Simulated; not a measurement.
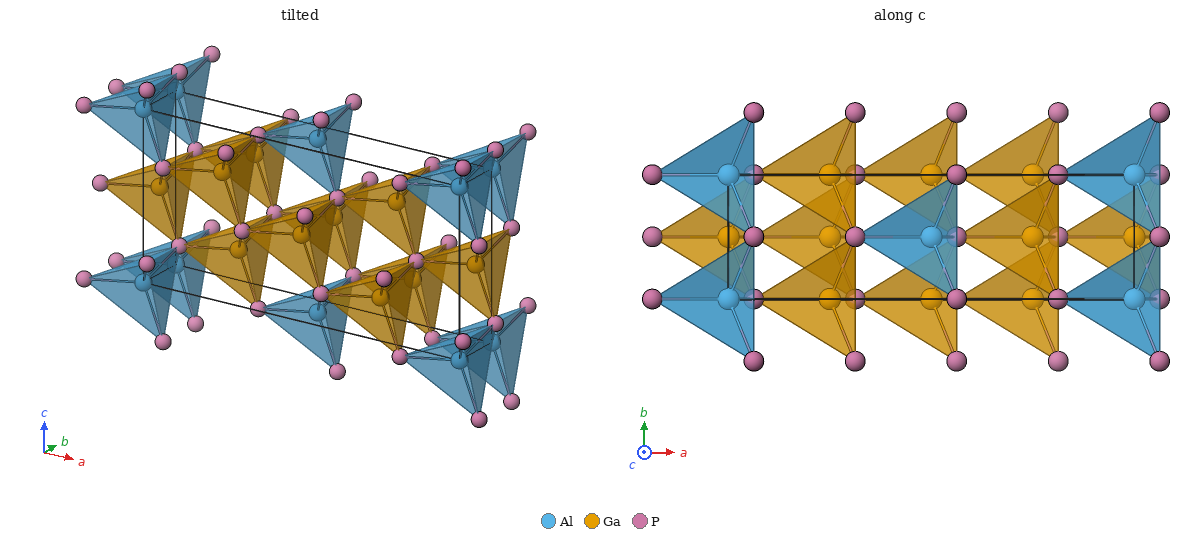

An orthographic polyhedral view of the structure, slightly off an axis and along the c axis. The conventional unit cell is outlined; an atom on or near a face, edge or corner is repeated at each equivalent position. A few atoms beyond the faces are included.

AlGa$_{3}$P$_{4}$, space group Cm (No. 8), a = 12.801 Å, b = 3.862 Å, c = 6.683 Å, α = 90.00°, β = 100.05°, γ = 90.00°. Origin of the cell: a structure type filled with these elements by a generator (whether the compound takes this form wasn't checked). Earlier steps of the study, as a rule a relaxation of our own, may have changed the cell and positions, so they can lie some per cent off the listed ones. It was run through an electronic-structure code as a DFT input.

This one geometry was computed with an electronic-structure code (DFT, plane waves, PAW) at five levels of theory: HSE06, PBE0, PBE with spin-orbit coupling, r2SCAN and PBE. It was relaxed beforehand with r2SCAN.

### Which level gives the highest pressure at this volume, and what does that say about its equilibrium volume?

Highest: PBE with spin-orbit coupling (2.2 GPa) and PBE (2.2 GPa), which points to the largest equilibrium volume. Lowest, with the smallest volume: HSE06 (0.5 GPa), PBE0 (0.3 GPa) and r2SCAN (0.0 GPa). Levels within 0.5 GPa of each other can't be told apart.

### How does the band gap change with the level of theory?

PBE with spin-orbit coupling: a gap of 1.58 eV, indirect; PBE: a gap of 1.63 eV, indirect; r2SCAN: a gap of 1.88 eV, indirect; HSE06: a gap of 2.28 eV, indirect; PBE0: a gap of 2.94 eV, indirect.

### Collect the results in a table.

| level | cutoff (eV) | k-mesh of the run's cell | gap (eV) | pressure (GPa) |
| --- | --- | --- | --- | --- |
| HSE06 | 420 | 4×4×2 | 2.28 | 0.5 |
| PBE0 | 420 | 4×4×2 | 2.94 | 0.3 |
| PBE with spin-orbit coupling | 420 | 8×8×4 | 1.58 | 2.2 |
| r2SCAN | 500 | 8×8×4 | 1.88 | 0.0 |
| PBE | 420 | 8×8×4 | 1.63 | 2.2 |

Gaps are taken on the k-mesh, the band path or extra points of each run.

Time and hardware: 5 timed runs behind this (inputs of 8 atoms) took 20 s to 2.1 min of wall time each (median 1.8 min), on 4 threads of Arm Neoverse V2. For example: PBE band structure, 20 s; r2SCAN single point, 28 s; HSE06 single point, 2 min; PBE0 single point, 2.1 min. Launch command: `dft run input.yaml --threads 4 --pin off --max-ram 6451MiB --backend cpu --events-out ev --progress --plain --runs-dir out`. Each time covers all that its run computed. The hosts were shared with other jobs. The program was a development build.
